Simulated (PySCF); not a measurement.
## Geometry relaxation, with input and output: Si₂NH₈ (charge +1)

System: Si₂NH₈, charge +1.
Method: PBE0-D3(BJ)/def2-SVPD geometry optimisation, gas phase (PySCF 2.14.0).

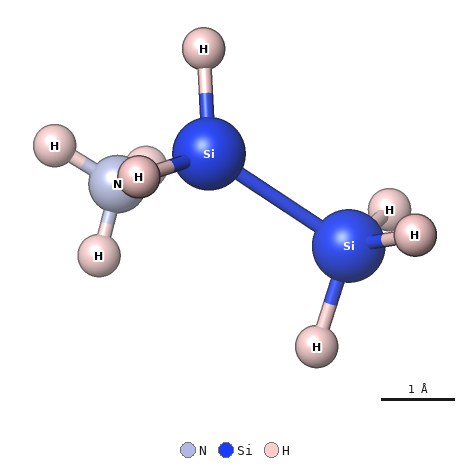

*The structure as given in the input (ball-and-stick view, seen at a tilt).*

Bond lengths as drawn: H–N 1.02 Å, H–Si 1.46 to 1.47 Å, N–Si 1.99 Å and Si–Si 2.35 Å.

The input:
```
{"job": {"xc": "PBE0", "basis": "def2-SVPD", "d3": "d3bj", "grid": 2, "kind": "geom"}, "charge": 1, "multiplicity": 1}
N     -1.566390    -0.463036    -0.014502
Si    -0.159837     0.945438     0.056567
Si     1.885890    -0.214518    -0.024900
H     -1.497516    -1.031213    -0.857984
H     -1.514610    -1.094286     0.784025
H     -2.499381    -0.048726    -0.007882
H     -0.700176     1.568419     1.265555
H     -0.704595     1.696676    -1.074748
H      2.965408     0.745517     0.162132
H      1.842555    -1.222287     1.040695
H      1.948653    -0.881984    -1.328959
```

The first line tells a small driver script what to run in PySCF; the rest is the geometry in Å.

Run as:
```bash
OMP_NUM_THREADS=1 python <driver script> task.json out
```

Output:
```
step   0  E = -637.78272122  max force = 0.016766
step   1  E = -637.78554246  max force = 0.016431
step   2  E = -637.78653164  max force = 0.004318
step   3  E = -637.78672095  max force = 0.001089
step   4  E = -637.78677929  max force = 0.001079
step   5  E = -637.78680867  max force = 0.000882
step   6  E = -637.78681824  max force = 0.000362
optimisation converged
```

Trajectory as extended XYZ (Å, eV, eV/Å), 7 frames, from step=0 to step=6:
```
11
Properties=species:S:1:pos:R:3:forces:R:3 step=0 energy=-17354.95182
N    -1.5664   -0.4630   -0.0145    0.6077   0.3224   0.0071
Si   -0.1598    0.9454    0.0566   -0.8622  -0.7253  -0.0446
Si    1.8859   -0.2145   -0.0249   -0.1709   0.0059  -0.0095
H    -1.4975   -1.0312   -0.8580   -0.0267  -0.1292  -0.1235
H    -1.5146   -1.0943    0.7840   -0.0167  -0.1433   0.1163
H    -2.4994   -0.0487   -0.0079   -0.0758   0.1031   0.0003
H    -0.7002    1.5684    1.2656    0.1881   0.2134   0.5342
H    -0.7046    1.6967   -1.0748    0.1697   0.2766  -0.5054
H     2.9654    0.7455    0.1621    0.3701   0.4337   0.0816
H     1.8426   -1.2223    1.0407   -0.1078  -0.2326   0.3831
H     1.9486   -0.8820   -1.3290   -0.0755  -0.1246  -0.4396
11
Properties=species:S:1:pos:R:3:forces:R:3 step=1 energy=-17355.02859
N    -1.3952   -0.7203   -0.0498   -0.5419  -0.2275   0.0002
Si   -0.4057    0.8902    0.0518    0.8449   0.2962   0.0215
Si    1.8230    0.1063    0.0117   -0.1354  -0.0038  -0.0137
H    -1.2187   -1.2650   -0.9008    0.0449   0.0583   0.0077
H    -1.2367   -1.3507    0.7436    0.0387   0.0500  -0.0072
H    -2.3965   -0.4954   -0.0497   -0.0313  -0.1565  -0.0072
H    -0.8878    1.4597    1.3332   -0.1465  -0.0179  -0.0075
H    -0.8948    1.6123   -1.1473   -0.1253  -0.0081   0.0075
H     2.7937    1.2077    0.2091   -0.0204   0.0799   0.0079
H     1.8589   -0.8948    1.1173    0.0335  -0.0287  -0.0184
H     1.9528   -0.5517   -1.3190    0.0388  -0.0419   0.0091
11
Properties=species:S:1:pos:R:3:forces:R:3 step=2 energy=-17355.05551
N    -1.4224   -0.7205   -0.0468   -0.2118  -0.0191  -0.0039
Si   -0.3791    0.8947    0.0610    0.2221   0.0089  -0.0340
Si    1.8406    0.1053    0.0080   -0.0188  -0.0589   0.0299
H    -1.2362   -1.2626   -0.8965    0.0351   0.0223   0.0091
H    -1.2658   -1.3493    0.7475    0.0359   0.0208  -0.0089
H    -2.4260   -0.5071   -0.0541    0.0271  -0.0254   0.0002
H    -0.9107    1.4586    1.3273   -0.0197  -0.0029  -0.0042
H    -0.8808    1.6084   -1.1401   -0.0556   0.0057   0.0124
H     2.7933    1.2256    0.2055   -0.0411   0.0439   0.0006
H     1.8972   -0.9000    1.1095    0.0236   0.0027  -0.0142
H     1.9829   -0.5547   -1.3213    0.0032   0.0018   0.0130
11
Properties=species:S:1:pos:R:3:forces:R:3 step=3 energy=-17355.06066
N    -1.4418   -0.7186   -0.0484   -0.0251   0.0262   0.0022
Si   -0.3660    0.8861    0.0570   -0.0069  -0.0453  -0.0227
Si    1.8511    0.1000    0.0101    0.0140  -0.0560   0.0059
H    -1.2568   -1.2582   -0.8994    0.0091  -0.0004   0.0013
H    -1.2803   -1.3478    0.7439    0.0102  -0.0024  -0.0026
H    -2.4439   -0.5023   -0.0514    0.0105   0.0130   0.0021
H    -0.8954    1.4498    1.3248    0.0004   0.0095  -0.0010
H    -0.8821    1.6022   -1.1379   -0.0043   0.0115   0.0161
H     2.7724    1.2476    0.2056   -0.0253   0.0231  -0.0021
H     1.9292   -0.9012    1.1129    0.0081   0.0135  -0.0009
H     2.0067   -0.5593   -1.3172    0.0091   0.0075   0.0017
11
Properties=species:S:1:pos:R:3:forces:R:3 step=4 energy=-17355.06225
N    -1.4546   -0.7176   -0.0496    0.0420   0.0252   0.0023
Si   -0.3604    0.8757    0.0534   -0.0555  -0.0463   0.0014
Si    1.8585    0.0945    0.0104    0.0087  -0.0301  -0.0123
H    -1.2748   -1.2564   -0.9021   -0.0078  -0.0058  -0.0016
H    -1.2922   -1.3490    0.7406   -0.0059  -0.0068   0.0001
H    -2.4543   -0.4929   -0.0480   -0.0016   0.0145   0.0022
H    -0.8814    1.4426    1.3237    0.0049   0.0077  -0.0022
H    -0.8812    1.5988   -1.1349    0.0121   0.0127   0.0046
H     2.7514    1.2652    0.2041   -0.0080   0.0088  -0.0021
H     1.9524   -0.8991    1.1176    0.0019   0.0120   0.0069
H     2.0296   -0.5635   -1.3152    0.0092   0.0081   0.0008
11
Properties=species:S:1:pos:R:3:forces:R:3 step=5 energy=-17355.06305
N    -1.4649   -0.7177   -0.0505    0.0454   0.0124  -0.0005
Si   -0.3575    0.8643    0.0510   -0.0366  -0.0248   0.0125
Si    1.8650    0.0905    0.0094   -0.0042  -0.0043  -0.0149
H    -1.2935   -1.2565   -0.9047   -0.0123  -0.0044  -0.0023
H    -1.3053   -1.3524    0.7377   -0.0099  -0.0045   0.0015
H    -2.4621   -0.4821   -0.0443   -0.0060   0.0072   0.0019
H    -0.8689    1.4355    1.3234    0.0015   0.0014  -0.0018
H    -0.8773    1.5966   -1.1321    0.0128   0.0062  -0.0027
H     2.7336    1.2803    0.2011    0.0032  -0.0004  -0.0014
H     1.9719   -0.8939    1.1230    0.0007   0.0071   0.0078
H     2.0519   -0.5662   -1.3141    0.0053   0.0040   0.0000
11
Properties=species:S:1:pos:R:3:forces:R:3 step=6 energy=-17355.06331
N    -1.4697   -0.7182   -0.0508    0.0186   0.0013  -0.0029
Si   -0.3567    0.8574    0.0509   -0.0069  -0.0036   0.0092
Si    1.8683    0.0895    0.0083   -0.0067   0.0049  -0.0057
H    -1.3049   -1.2574   -0.9062   -0.0073  -0.0016  -0.0015
H    -1.3140   -1.3554    0.7362   -0.0051  -0.0017   0.0012
H    -2.4653   -0.4751   -0.0422   -0.0040   0.0014   0.0016
H    -0.8642    1.4308    1.3239   -0.0010  -0.0023  -0.0003
H    -0.8727    1.5952   -1.1304    0.0061   0.0007  -0.0039
H     2.7264    1.2875    0.1977    0.0043  -0.0021  -0.0014
H     1.9823   -0.8886    1.1265    0.0017   0.0029   0.0039
H     2.0634   -0.5672   -1.3138    0.0004   0.0001  -0.0002
```

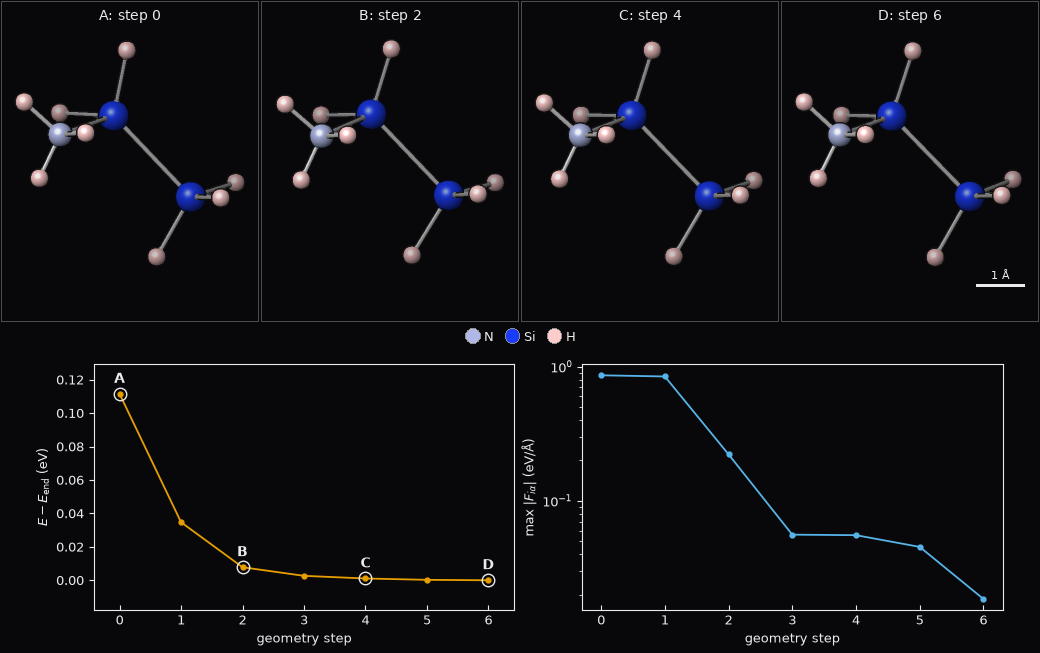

*Frames of the relaxation (ball-and-stick view, seen at a tilt) above the curves, on which the letters mark them (steps are counted from 0).*

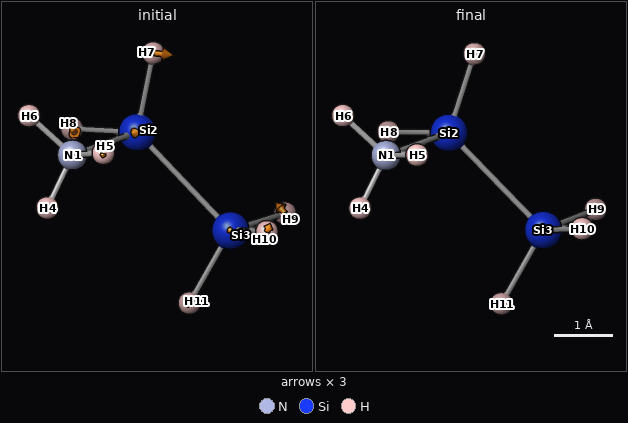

*Before (left) and after (right) the relaxation, at one scale (ball-and-stick view, seen at a tilt). The orange arrows give the displacements, magnified 3 times.*

H7 moves most after the best rigid fit: 0.13 Å. Largest moves by element: H 0.13 Å, Si 0.06 Å, N 0.01 Å. Among the contacts that change: N1–Si2 1.992 → 1.932 Å, Si3–H10 1.467 → 1.490 Å, Si2–H7 1.463 → 1.486 Å, N1–H4 1.019 → 1.024 Å. Among the angles that change: Si3–Si2–H7 124.0° → 117.7°, N1–Si2–H7 94.0° → 99.4°, H7–Si2–H8 106.4° → 111.8°. Over 6 geometry steps the energy falls by 0.111 eV. The largest force component goes from 0.86 to 0.019 eV/Å. (Atoms are counted from 1 in the order of the input.)

Results in brief:

- outcome: converged
- total energy: −637.786818 hartree
- point group: C1
- hardware: 1 CPU thread, shared host
- wall time: 45 s
- peak memory: 0.55 GiB

Hardware: one thread of Arm Neoverse V1. The machine was shared with other jobs.
